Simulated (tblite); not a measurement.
```xyz
24
charge 0, multiplicity 1
C    -1.7613    1.0356   -0.6135
C    -1.1204   -0.0358    0.2722
C    -1.7920   -1.3800   -0.0056
C     0.4199   -0.0785    0.1172
C     0.8612   -0.2263   -1.3399
C     1.0305   -1.2091    0.9545
N     0.9262    1.1987    0.6381
C     2.2076    1.5986    0.6158
O     3.1475    1.0130    0.1379
H    -1.2306    1.9826   -0.5498
H    -2.7920    1.2012   -0.3073
H    -1.7679    0.7164   -1.6520
H    -1.3209    0.2190    1.3218
H    -2.8707   -1.2697    0.0839
H    -1.5726   -1.7253   -1.0124
H    -1.4722   -2.1386    0.7025
H     0.4337   -1.1240   -1.7763
H     0.5566    0.6363   -1.9260
H     1.9439   -0.2997   -1.3796
H     0.8055   -2.1776    0.5192
H     2.1102   -1.0887    0.9752
H     0.6553   -1.1793    1.9759
H     0.2677    1.7619    1.1516
H     2.3230    2.5889    1.1041
```

What structure does this define?

It has 24 atoms: 7 carbon, 15 hydrogen, 1 nitrogen and 1 oxygen (C₇H₁₅NO). Its SMILES string is `CC(C)C(C)(C)NC=O`. It has no ring. Among its groups: amide. The point group is C1. Coordination: 6 C tetrahedral; 1 N trigonal planar; 1 C trigonal planar.

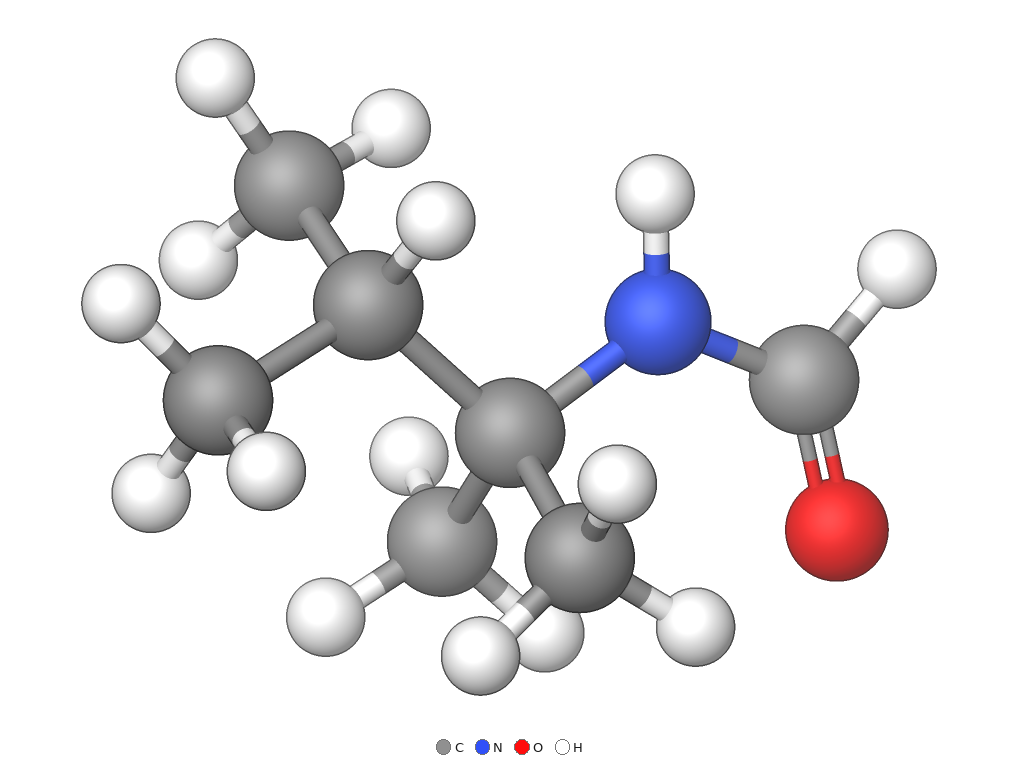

Figure made from data computed with tblite.
